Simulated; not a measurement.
# YbNb: a trial structure relaxed

Where does this trial cell of YbNb go when cell and atoms are let free?

Program: an electronic-structure code. Level of theory: DFT PBE, scalar-relativistic, plane waves, PAW. These are calculated values, not measurements.

3 further runs of the same task are left out: 2 that didn't finish, 1 set aside as unsound or not needed.

### 1 The structure to begin with

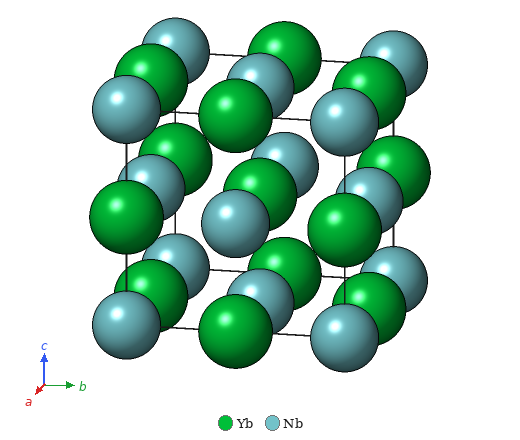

Start, viewed slightly off an axis; ytterbium green, niobium teal. Atoms on the faces are drawn again on the opposite ones. The cell drawn here is the conventional one.

Structure file:

```cif
data_structure
_symmetry_space_group_name_H-M 'Fm-3m'
_symmetry_Int_Tables_number 225
_cell_length_a 5.4495
_cell_length_b 5.4495
_cell_length_c 5.4495
_cell_angle_alpha 90.000
_cell_angle_beta 90.000
_cell_angle_gamma 90.000
_cell_volume 161.84
loop_
_atom_site_label
_atom_site_type_symbol
_atom_site_symmetry_multiplicity
_atom_site_Wyckoff_symbol
_atom_site_fract_x
_atom_site_fract_y
_atom_site_fract_z
_atom_site_occupancy
Yb1 Yb 4 b 0.50000 0.00000 0.00000 1
Nb1 Nb 4 a 0.00000 0.00000 0.00000 1
```

Recipe of the guess: species swapped into a database cell of PrP (Fm-3m, No. 225), with Yb on the Pr sites and Nb on the P sites. The dimensions are guesses.

### 2 Probe: one point on a coarse mesh

input.yaml reads:

```yaml
crystal:
  lattice:
    - [0.0, 2.72476093, 2.72476093]
    - [2.72476093, 0.0, 2.72476093]
    - [2.72476093, 2.72476093, 0.0]
  atoms:
    - { symbol: Yb, position: [0.5, 0.5, 0.5] }
    - { symbol: Nb, position: [0.0, 0.0, 0.0] }
basis:
  ecutwfc: 420
kpoints:
  mp_grid: { grid: [6, 6, 6] }
hamiltonian:
  xc: pbe
scf:
  occupations: { method: gaussian, width: 0.1 }
  lower_state_search: "off"
output:
  forces: true
  stress: true
  eigenvalues: true
```

Command:

```
dft run input.yaml --threads 1 --pin off --max-ram 2048MiB --backend cpu --events-out ev --progress --plain --runs-dir out
```

Standard output (excerpt; [...] marks lines left out):

```text
Warning: RAYON_NUM_THREADS=1 ignored (pool sized by the plan → 1); use --threads N
[...]
Pseudopotentials: kind: paw
Pseudopotential: Yb, paw, valence charge 24, recommended cutoff 420 eV (normal), Yb.paw
Pseudopotential: Nb, paw, valence charge 13, recommended cutoff 420 eV (normal), Nb.paw
Functional definition: PBE
[...]
Crystal: 2 atoms, lattice volume = 40.459 Å³
Basis set: ecut = 420 eV, 749 PW (Γ), exchange–correlation on 54×54×54 points (8 copies of the dense FFT grid, shifted against one another)
Bands: 23, of which v1, the nominal top of the filled ones, is band 19 counted from 1 (18 counted from 0)
Symmetry: 48 space group operations
Space group: Fm-3m (ITA 225), of the structure as read, at distance tolerance 3.4e-5 Å
k-points: 16 of 216
[...]
SCF iter   1: F=—  HF=-18344.205026 eV  |F-HF|=—  |Δ(HF+E_count)|=         —  Δρ=9.77e-3  dr2=5.27e-2  ethr=1.77e-3  ⟨swp⟩=5.8  Hψ=1902  notcnv=0
[...]
SCF iter   8: F=-18344.190140 eV  HF=-18344.190140 eV  |F-HF|=1.83e-8  |Δ(HF+E_count)|=   3.06e-8  Δρ=3.58e-6  dr2=5.81e-9  ethr=1.79e-10  ⟨swp⟩=5.4  Hψ=1626  notcnv=0
[...]
SCF converged after 8 iterations
Free energy (F): -18344.190140 eV
[...]
E sigma→0 (E₀):  -18344.179655 eV
Entropy (-TS):   -0.020970 eV (-10.485 meV/atom)
Fermi energy:    17.693988 eV
[...]
--- Forces (eV/Å), atoms counted from 1 ---
  atom   1  Yb     0.00000000    -0.00000000     0.00000000
  atom   2  Nb    -0.00000000     0.00000000    -0.00000000
[...]
--- Stress (GPa, compression-positive) ---
       13.781976      -0.000000       0.000000
        0.000000      13.781976      -0.000000
       -0.000000       0.000000      13.781976
  P = ⅓ Tr σ = 13.7820 GPa (137.820 kbar)
--- Band table (eV; the first three rows and the last of 16) ---
  k-point 0: bands = ["-36.8704", "-33.6635", "-13.0448", "-13.0448", "-13.0448", "-5.8524", "-5.8524", "-5.8524", "12.0709", "15.7781", "15.7781", "15.7781", "15.8069", "15.8069", "16.6736", "16.6843", "16.6843", "16.6843", "16.7758", "16.7758", "16.7758", "24.9490", "25.5781"]
[...]
```

It took 0.81 s on 1 thread of Intel Xeon 6975P-C (Granite Rapids), shared host; peak memory 0.44 GiB.

Read-out: pressure 13.8 GPa, largest force 0.00 eV/Å, gap on this mesh none (metal). A cheap, loose relaxation comes first.

### 3 A loose first relaxation

Changes to input.yaml since step 2:

```diff
@@ -21 +21,6 @@
   eigenvalues: true
+relax:
+  adjacent_minimum: "off"
+  f_tol: 0.04
+  max_steps: 70
+  cell: { stress_tol: 0.4 }
```

Command:

```
dft run input.yaml --threads 1 --pin off --max-ram 2048MiB --backend cpu --events-out ev --progress --plain --runs-dir out
```

Standard output:

```text
Warning: RAYON_NUM_THREADS=1 ignored (pool sized by the plan → 1); use --threads N
Engine: dft, x86_64-unknown-linux-gnu
[... 4 set-up lines as earlier in the session ...]
  parameter kappa = 0.804
  parameter beta = 0.06672455060314922
  exchange = pbe_x(kappa = kappa, mu = beta*pi^2/3)
  correlation = pbe_c(beta = beta)
Crystal: 2 atoms, lattice volume = 40.459 Å³
Basis set: ecut = 420 eV, 749 PW (Γ), exchange–correlation on 54×54×54 points (8 copies of the dense FFT grid, shifted against one another)
Bands: 23, of which v1, the nominal top of the filled ones, is band 19 counted from 1 (18 counted from 0)
[... 2 set-up lines as earlier in the session ...]
k-points: 16 of 216
Non-local potential: Yb, projectors of the file, l = 0: 3, l = 1: 2, l = 2: 2, l = 3: 3
Non-local potential: Nb, projectors of the file, l = 0: 3, l = 1: 2, l = 2: 2, l = 3: 1
PAW form: soft (Blöchl's): semilocal exchange-correlation on the pseudo side does not see the compensation charge
PAW one-centre angular grid: Yb, 590 points (default); XC on 64 Gauss nodes
PAW one-centre angular grid: Nb, 590 points (default); XC on 64 Gauss nodes
Initial density: superposition of atomic densities (neutral atoms: chi_scale 0, normalization atom), corrected by the library's trained network
Initial wavefunctions: pseudopotential atomic-orbital guess
Functional: x = pbe(κ = 0.804, μ = 0.2195149727645171), c = pbe(β = 0.06672455060314922)
SCF iter   1: F=—  HF=-18344.205026 eV  |F-HF|=—  |Δ(HF+E_count)|=         —  Δρ=9.77e-3  dr2=5.27e-2  ethr=1.77e-3  ⟨swp⟩=5.8  Hψ=1902  notcnv=0
preconditioner: auto → Kerker (q_TF=auto, 2.688 Å⁻¹)  [metal: Δε(μ)=0.096 eV  Ē_g=12.870 eV  σ=0.100 eV  W_gap=0.46  n_scr=14 (ndim 8)  ℏωp=33.5 eV  f_vac=0.000  D(μ)=4.19/eV (n_scr^D=58)]
SCF iter   2: F=—  HF=-18344.193970 eV  |F-HF|=—  |Δ(HF+E_count)|=   1.11e-2  Δρ=5.44e-3  dr2=1.91e-2  ethr=1.43e-4  ⟨swp⟩=2.5  Hψ=780  notcnv=0
SCF iter   3: F=—  HF=-18344.190389 eV  |F-HF|=—  |Δ(HF+E_count)|=   3.58e-3  Δρ=1.52e-3  dr2=1.26e-3  ethr=5.17e-5  ⟨swp⟩=2.0  Hψ=503  notcnv=0
SCF iter   4: F=—  HF=-18344.190126 eV  |F-HF|=—  |Δ(HF+E_count)|=   2.63e-4  Δρ=3.69e-4  dr2=5.52e-5  ethr=3.39e-6  ⟨swp⟩=2.1  Hψ=594  notcnv=0
SCF iter   5: F=—  HF=-18344.190143 eV  |F-HF|=—  |Δ(HF+E_count)|=   1.70e-5  Δρ=1.63e-4  dr2=1.33e-5  ethr=1.49e-7  ⟨swp⟩=2.2  Hψ=675  notcnv=0
SCF iter   6: F=—  HF=-18344.190141 eV  |F-HF|=—  |Δ(HF+E_count)|=   2.64e-6  Δρ=3.16e-5  dr2=2.99e-7  ethr=3.59e-8  ⟨swp⟩=2.0  Hψ=645  notcnv=0
SCF iter   7: F=—  HF=-18344.190140 eV  |F-HF|=—  |Δ(HF+E_count)|=   3.82e-7  Δρ=1.25e-5  dr2=6.61e-8  ethr=2.70e-10  ⟨swp⟩=8.3  Hψ=2206  notcnv=0
SCF iter   8: F=-18344.190140 eV  HF=-18344.190140 eV  |F-HF|=1.83e-8  |Δ(HF+E_count)|=   3.06e-8  Δρ=3.57e-6  dr2=5.80e-9  ethr=1.79e-10  ⟨swp⟩=5.4  Hψ=1623  notcnv=0
SCF 1 converged in 8 iterations: F = -18344.190140 eV  dr2 = 5.80e-9
relax step   1: F+E_penalty+E_count = -18344.19014042 eV  Δ(F+E_penalty+E_count) = +0.000e0 eV  max|allowed force component| = 2.477e-28 eV/Å  Δτ_max = 0.0000 Å  P = +13.782 GPa  Ω = 40.459 Å³  (8 SCF iters, dr2 threshold 1.00e-7 eV, accepted)
Crystal: 2 atoms, lattice volume = 46.669 Å³
Basis set: ecut = 420 eV, 941 PW (Γ), exchange–correlation on 54×54×54 points (8 copies of the dense FFT grid, shifted against one another)
Initial density: handed on by an earlier stage of this run
Initial wavefunctions: those handed on with the density
SCF iter   1: F=—  HF=-18344.609889 eV  |F-HF|=—  |Δ(HF+E_count)|=         —  Δρ=5.41e-2  dr2=1.18e0  ethr=3.10e-3  ⟨swp⟩=7.1  Hψ=2171  notcnv=0
preconditioner: auto → Kerker (q_TF=auto, 2.625 Å⁻¹)  [metal: Δε(μ)=0.044 eV  Ē_g=12.732 eV  σ=0.100 eV  W_gap=0.24  n_scr=14 (ndim 8)  ℏωp=31.2 eV  f_vac=0.000  D(μ)=4.65/eV (n_scr^D=58)]
SCF iter   2: F=—  HF=-18344.485444 eV  |F-HF|=—  |Δ(HF+E_count)|=   1.24e-1  Δρ=5.19e-3  dr2=1.13e-2  ethr=3.10e-3  ⟨swp⟩=3.1  Hψ=767  notcnv=0
SCF iter   3: F=—  HF=-18344.474740 eV  |F-HF|=—  |Δ(HF+E_count)|=   1.07e-2  Δρ=4.19e-3  dr2=8.80e-3  ethr=3.06e-5  ⟨swp⟩=3.0  Hψ=801  notcnv=0
SCF iter   4: F=—  HF=-18344.472410 eV  |F-HF|=—  |Δ(HF+E_count)|=   2.33e-3  Δρ=1.39e-3  dr2=7.69e-4  ethr=2.38e-5  ⟨swp⟩=2.0  Hψ=667  notcnv=0
SCF iter   5: F=—  HF=-18344.473101 eV  |F-HF|=—  |Δ(HF+E_count)|=   6.90e-4  Δρ=4.57e-4  dr2=8.97e-5  ethr=2.08e-6  ⟨swp⟩=2.9  Hψ=817  notcnv=0
SCF iter   6: F=—  HF=-18344.473108 eV  |F-HF|=—  |Δ(HF+E_count)|=   7.43e-6  Δρ=1.70e-4  dr2=7.47e-6  ethr=2.42e-7  ⟨swp⟩=2.6  Hψ=739  notcnv=0
SCF iter   7: F=—  HF=-18344.473108 eV  |F-HF|=—  |Δ(HF+E_count)|=   7.46e-8  Δρ=5.05e-5  dr2=1.19e-6  ethr=2.02e-8  ⟨swp⟩=2.4  Hψ=706  notcnv=0
SCF iter   8: F=-18344.473108 eV  HF=-18344.473108 eV  |F-HF|=1.54e-7  |Δ(HF+E_count)|=   2.15e-7  Δρ=1.16e-5  dr2=1.08e-7  ethr=5.41e-10  ⟨swp⟩=9.7  Hψ=2304  notcnv=0
SCF 2 converged in 8 iterations: F = -18344.473108 eV  dr2 = 1.08e-7
relax step   2: F+E_penalty+E_count = -18344.47310779 eV  Δ(F+E_penalty+E_count) = -2.830e-1 eV  max|allowed force component| = 1.381e-29 eV/Å  Δτ_max = 0.0000 Å  P = +2.137 GPa  Ω = 46.669 Å³  energy of the carried Pulay correction = -8.934e-4 eV  (8 SCF iters, dr2 threshold 2.00e-7 eV, accepted)
Crystal: 2 atoms, lattice volume = 48.020 Å³
iter 1 solved again at ethr=1.69e-4 eV; its pass at ethr=3.10e-3 eV (dr2=6.24e-2 eV) is discarded
SCF iter   1: F=—  HF=-18344.488587 eV  |F-HF|=—  |Δ(HF+E_count)|=         —  Δρ=1.23e-2  dr2=6.27e-2  ethr=1.69e-4  ⟨swp⟩=2.0  Hψ=2432  notcnv=0
preconditioner: auto → Kerker (q_TF=auto, 2.612 Å⁻¹)  [metal: Δε(μ)=0.065 eV  Ē_g=7.975 eV  σ=0.100 eV  W_gap=0.33  n_scr=14 (ndim 8)  ℏωp=27.8 eV  f_vac=0.000  D(μ)=4.49/eV (n_scr^D=58)]
SCF iter   2: F=—  HF=-18344.484216 eV  |F-HF|=—  |Δ(HF+E_count)|=   4.37e-3  Δρ=5.02e-3  dr2=1.06e-2  ethr=1.69e-4  ⟨swp⟩=1.2  Hψ=411  notcnv=0
SCF iter   3: F=—  HF=-18344.483689 eV  |F-HF|=—  |Δ(HF+E_count)|=   5.27e-4  Δρ=4.04e-4  dr2=4.44e-5  ethr=2.87e-5  ⟨swp⟩=2.3  Hψ=604  notcnv=0
SCF iter   4: F=—  HF=-18344.483668 eV  |F-HF|=—  |Δ(HF+E_count)|=   2.15e-5  Δρ=1.81e-4  dr2=2.24e-5  ethr=1.20e-7  ⟨swp⟩=3.0  Hψ=893  notcnv=0
SCF iter   5: F=—  HF=-18344.483676 eV  |F-HF|=—  |Δ(HF+E_count)|=   7.65e-6  Δρ=1.05e-4  dr2=2.89e-6  ethr=6.04e-8  ⟨swp⟩=2.1  Hψ=656  notcnv=0
SCF iter   6: F=—  HF=-18344.483678 eV  |F-HF|=—  |Δ(HF+E_count)|=   2.59e-6  Δρ=9.36e-5  dr2=2.80e-6  ethr=7.82e-9  ⟨swp⟩=2.5  Hψ=664  notcnv=0
SCF iter   7: F=-18344.483678 eV  HF=-18344.483678 eV  |F-HF|=2.81e-8  |Δ(HF+E_count)|=   3.40e-7  Δρ=1.43e-5  dr2=8.34e-8  ethr=5.41e-10  ⟨swp⟩=6.8  Hψ=2594  notcnv=0
SCF 3 converged in 7 iterations: F = -18344.483678 eV  dr2 = 8.34e-8
relax step   3: F+E_penalty+E_count = -18344.48367772 eV  Δ(F+E_penalty+E_count) = -1.057e-2 eV  max|allowed force component| = 7.231e-30 eV/Å  Δτ_max = 0.0000 Å  P = +0.447 GPa  Ω = 48.020 Å³  energy of the carried Pulay correction = -1.071e-3 eV  (7 SCF iters, dr2 threshold 2.00e-7 eV, accepted)
Crystal: 2 atoms, lattice volume = 48.391 Å³
iter 1 solved again at ethr=1.40e-5 eV; its pass at ethr=3.10e-3 eV (dr2=5.17e-3 eV) is discarded
SCF iter   1: F=—  HF=-18344.484509 eV  |F-HF|=—  |Δ(HF+E_count)|=         —  Δρ=3.34e-3  dr2=4.68e-3  ethr=1.40e-5  ⟨swp⟩=2.0  Hψ=1982  notcnv=0
preconditioner: auto → Kerker (q_TF=auto, 2.609 Å⁻¹)  [metal: Δε(μ)=0.058 eV  Ē_g=7.915 eV  σ=0.100 eV  W_gap=0.30  n_scr=14 (ndim 8)  ℏωp=27.7 eV  f_vac=0.000  D(μ)=4.55/eV (n_scr^D=58)]
SCF iter   2: F=—  HF=-18344.484206 eV  |F-HF|=—  |Δ(HF+E_count)|=   3.03e-4  Δρ=1.49e-3  dr2=9.40e-4  ethr=1.27e-5  ⟨swp⟩=1.1  Hψ=371  notcnv=0
SCF iter   3: F=—  HF=-18344.484178 eV  |F-HF|=—  |Δ(HF+E_count)|=   2.77e-5  Δρ=1.94e-4  dr2=9.88e-6  ethr=2.54e-6  ⟨swp⟩=2.6  Hψ=660  notcnv=0
SCF iter   4: F=—  HF=-18344.484169 eV  |F-HF|=—  |Δ(HF+E_count)|=   8.77e-6  Δρ=9.60e-5  dr2=5.91e-6  ethr=2.67e-8  ⟨swp⟩=3.1  Hψ=832  notcnv=0
SCF iter   5: F=—  HF=-18344.484169 eV  |F-HF|=—  |Δ(HF+E_count)|=   4.14e-7  Δρ=2.93e-5  dr2=6.51e-7  ethr=1.60e-8  ⟨swp⟩=2.1  Hψ=503  notcnv=0
SCF iter   6: F=—  HF=-18344.484169 eV  |F-HF|=—  |Δ(HF+E_count)|=   2.52e-7  Δρ=4.84e-5  dr2=7.85e-7  ethr=5.41e-10  ⟨swp⟩=8.1  Hψ=2130  notcnv=0
SCF iter   7: F=—  HF=-18344.484169 eV  |F-HF|=—  |Δ(HF+E_count)|=   1.11e-7  Δρ=2.72e-5  dr2=2.49e-7  ethr=1.76e-9  ⟨swp⟩=1.9  Hψ=510  notcnv=0
SCF iter   8: F=-18344.484169 eV  HF=-18344.484169 eV  |F-HF|=1.90e-8  |Δ(HF+E_count)|=   3.85e-8  Δρ=6.47e-6  dr2=1.47e-8  ethr=5.41e-10  ⟨swp⟩=5.1  Hψ=1542  notcnv=0
SCF 4 converged in 8 iterations: F = -18344.484169 eV  dr2 = 1.47e-8
relax step   4: F+E_penalty+E_count = -18344.48416911 eV  Δ(F+E_penalty+E_count) = -4.914e-4 eV  max|allowed force component| = 2.662e-29 eV/Å  Δτ_max = 0.0000 Å  P = +0.021 GPa  Ω = 48.391 Å³  energy of the carried Pulay correction = -1.119e-3 eV  (8 SCF iters, dr2 threshold 2.00e-7 eV, accepted)
Basis set: ecut = 420 eV, 941 PW (Γ), exchange–correlation on 60×60×60 points (8 copies of the dense FFT grid, shifted against one another)
Initial wavefunctions: pseudopotential atomic-orbital guess (no wavefunctions were taken with the density)
iter 1 solved again at ethr=1.67e-8 eV; its pass at ethr=3.10e-3 eV (dr2=6.19e-6 eV) is discarded
SCF iter   1: F=—  HF=-18344.485319 eV  |F-HF|=—  |Δ(HF+E_count)|=         —  Δρ=1.91e-4  dr2=2.05e-6  ethr=1.67e-8  ⟨swp⟩=4.5  Hψ=3204  notcnv=0
preconditioner: auto → Kerker (q_TF=auto, 2.609 Å⁻¹)  [metal: Δε(μ)=0.056 eV  Ē_g=7.902 eV  σ=0.100 eV  W_gap=0.29  n_scr=14 (ndim 8)  ℏωp=27.7 eV  f_vac=0.000  D(μ)=4.59/eV (n_scr^D=58)]
SCF iter   2: F=—  HF=-18344.485328 eV  |F-HF|=—  |Δ(HF+E_count)|=   9.23e-6  Δρ=9.93e-5  dr2=5.25e-7  ethr=5.54e-9  ⟨swp⟩=2.9  Hψ=682  notcnv=0
SCF iter   3: F=—  HF=-18344.485332 eV  |F-HF|=—  |Δ(HF+E_count)|=   3.14e-6  Δρ=1.34e-5  dr2=9.18e-8  ethr=1.42e-9  ⟨swp⟩=2.0  Hψ=670  notcnv=0
SCF iter   4: F=—  HF=-18344.485332 eV  |F-HF|=—  |Δ(HF+E_count)|=   6.91e-9  Δρ=2.10e-6  dr2=2.24e-9  ethr=2.48e-10  ⟨swp⟩=2.1  Hψ=523  notcnv=0
SCF iter   5: F=—  HF=-18344.485332 eV  |F-HF|=—  |Δ(HF+E_count)|=   1.57e-9  Δρ=7.00e-7  dr2=3.65e-10  ethr=6.04e-12  ⟨swp⟩=2.0  Hψ=665  notcnv=0
SCF iter   6: F=-18344.485332 eV  HF=-18344.485332 eV  |F-HF|=7.28e-12  |Δ(HF+E_count)|=  5.46e-11  Δρ=1.71e-7  dr2=2.08e-11  ethr=1.00e-12  ⟨swp⟩=5.2  Hψ=1558  notcnv=0
SCF 5 converged in 6 iterations: F = -18344.485332 eV  dr2 = 2.08e-11
relax step   5: F+E_penalty+E_count = -18344.48533156 eV  Δ(F+E_penalty+E_count) = -1.162e-3 eV  max|allowed force component| = 2.340e-29 eV/Å  Δτ_max = 0.0000 Å  P = +0.042 GPa  Ω = 48.391 Å³  stress off target by 4.18e-2 GPa  SCF on the basis re-selected at this cell (its energy is not comparable with the rows above)  (6 SCF iters)
basis re-selected at this cell: Δ(F+E_penalty+E_count) = -1.162e-3 eV, ΔP = +0.021 GPa vs the last step (what re-selecting the basis moved, of the pressure what is left beyond the Pulay correction that the steps carried, after the strain that the cell walked since its last selection, with what the two solves' SCF thresholds leave and, on support functions, any second-order correction that the steps lacked; it is no measure of the basis error at this ecutwfc). The dense FFT grid was sized anew with the basis: this SCF ran on 30×30×30 points, the steps before it on 27×27×27, so part of this shift can come from that change (see relax.cell in the input reference). This SCF's stress stands 4.18e-2 GPa from its target on what of the cell is left free (relax.cell.stress_tol is 4.00e-1 GPa) and its largest allowed force component is 2.34e-29 eV/Å (relax.f_tol is 4.00e-2 eV/Å): within both
SCF converged after 6 iterations
Free energy (F): -18344.485332 eV
Harris-Foulkes:  -18344.485332 eV  (|F-HF|=7.28e-12)
Internal energy: -18344.462362 eV  (E = F + TS)
E sigma→0 (E₀):  -18344.473847 eV
Entropy (-TS):   -0.022970 eV (-11.485 meV/atom)
Fermi energy:    14.351973 eV
--- Per-component energies (eV) ---
  E_band       = -29.157444
  E_kinetic    = 760.729291
  E_local      = -6753.918654  (includes V_loc(G=0)·N_el)
  E_nonlocal   = 651.727528
  E_hartree    = 2853.233356
  E_xc         = -341.968985
  E_vxc        = -420.464597  (∫ρ·V_xc dr)
  E_paw        = -10416.536487  (= ΣΔE_a)
  E_vpaw       = 26.302552  (= ΣTr[D̂ρ^β])
  E_aug_tail   = 0.000010  (compensation charges beyond the density's cutoff)
  E_ewald      = -5097.728422
  E_smearing   = -0.022970  (= −TS)
  E_closure    = -0.000000  (closes the sum)
  Σ components = -18344.485332   (vs F -18344.485332, Δ=0.00e0)
--- Forces (eV/Å), atoms counted from 1 ---
  atom   1  Yb     0.00000000     0.00000000     0.00000000
  atom   2  Nb     0.00000000    -0.00000000    -0.00000000
  max |Σ_I F_I| component: 4.58e-29 eV/Å
--- Stress (GPa, compression-positive) ---
        0.041825       0.000000      -0.000000
        0.000000       0.041825       0.000000
       -0.000000       0.000000       0.041825
  P = ⅓ Tr σ = 0.0418 GPa (0.418 kbar)
--- Band table (eV; the first three rows and the last of 16) ---
  k-point 0: bands = ["-40.3313", "-36.9606", "-16.4533", "-16.4533", "-16.4533", "-9.1697", "-9.1697", "-9.1697", "9.0890", "13.0193", "13.0193", "13.0706", "13.0706", "13.0706", "13.5466", "13.5466", "13.5466", "13.5775", "13.6291", "13.6291", "13.6291", "21.1882", "21.1882"]
  k-point 1: bands = ["-40.3292", "-36.9620", "-16.4593", "-16.4523", "-16.4523", "-9.2126", "-9.1882", "-9.1882", "9.6446", "12.9306", "13.2100", "13.2100", "13.2628", "13.2628", "13.5534", "13.6300", "13.6563", "13.6676", "13.6676", "13.7773", "13.7773", "19.9895", "20.5325"]
  k-point 2: bands = ["-40.3249", "-36.9648", "-16.4712", "-16.4502", "-16.4502", "-9.2965", "-9.2251", "-9.2251", "11.1033", "12.8225", "13.3570", "13.3570", "13.3997", "13.3997", "13.5539", "13.6316", "13.7116", "14.2988", "14.2988", "14.6104", "14.6104", "18.0732", "18.5087"]
  k-point 15: bands = ["-40.3218", "-36.9639", "-16.5137", "-16.4932", "-16.4630", "-9.2491", "-9.2273", "-9.2065", "12.1644", "12.7612", "13.3135", "13.4614", "13.5586", "13.5657", "13.6113", "13.6124", "13.6569", "13.9515", "14.1749", "14.6324", "15.9163", "17.1338", "17.8302"]
--- Relaxed structure (4 steps of the walk, 4 accepted, 1 SCFs on fresh bases) ---
  F+E_penalty+E_count = -18344.48533156 eV   max|allowed force component| = 2.340e-29 eV/Å   (the final SCF, on the basis selected at the relaxed cell)
  cell:  # Å, volume = 48.3910 Å³
    - [2.9728311204425206e-33, 2.892310419443608, 2.892310419443608]
    - [2.892310419443608, 5.366063672143173e-34, 2.892310419443608]
    - [2.892310419443608, 2.892310419443608, -9.42643826085684e-34]
  atoms:
    - { symbol: Yb, position: [0.5, 0.5, 0.5] }
    - { symbol: Nb, position: [-6.408549328806994e-33, 5.560358976464896e-33, 3.110031291921046e-33] }
```

Run time: 4 s. Hardware: 1 thread of Intel Xeon 6975P-C (Granite Rapids), shared host; peak memory 0.48 GiB.

Step by step:

| step | energy from step 1 (eV/cell) | largest force component (eV/Å) | pressure (GPa) | volume (Å³) |
| --- | --- | --- | --- | --- |
| 1 | 0.0000 | 0.0000 | 13.78 | 40.46 |
| 2 | -0.2830 | 0.0000 | 2.14 | 46.67 |
| 3 | -0.2935 | 0.0000 | 0.45 | 48.02 |
| 4 | -0.2940 | 0.0000 | 0.02 | 48.39 |
| 5 | -0.2952 | 0.0000 | 0.04 | 48.39 |

Step 1 is the start. Step 5 repeats the geometry before it on a plane-wave basis chosen anew for that cell, so its energy need not be comparable with the rows above.

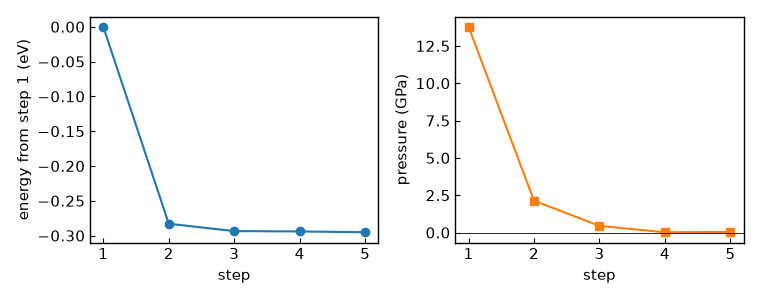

Energy and pressure along the relaxation.

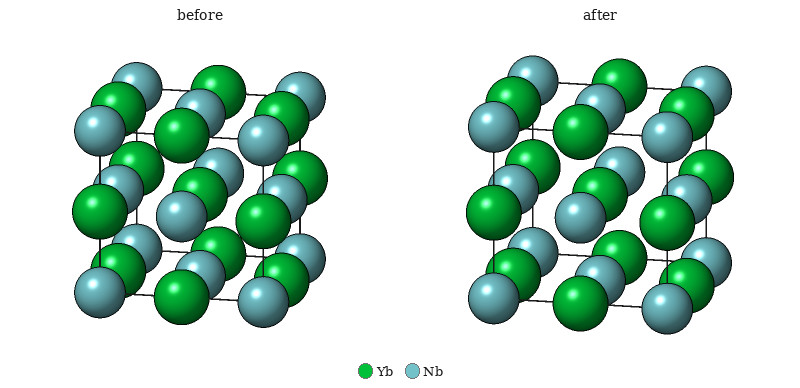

Before and after, at one scale.

Lengths and angles in the start's conventional setting:

|  | before | after | change |
| --- | --- | --- | --- |
| a (Å) | 5.450 | 5.785 | +6.1 % |
| b (Å) | 5.450 | 5.785 | +6.1 % |
| c (Å) | 5.450 | 5.785 | +6.1 % |
| volume (Å³/atom) | 20.23 | 24.20 | +19.6 % |
| shortest distance (Å) | 2.725 | 2.892 | +6.1 % |
| space group (0.01 Å) | Fm-3m | Fm-3m | same |

Forces and stress were held to the start's 48 operations: a distortion of lower symmetry was not tested.

(Part 1 of 2 ends here.)
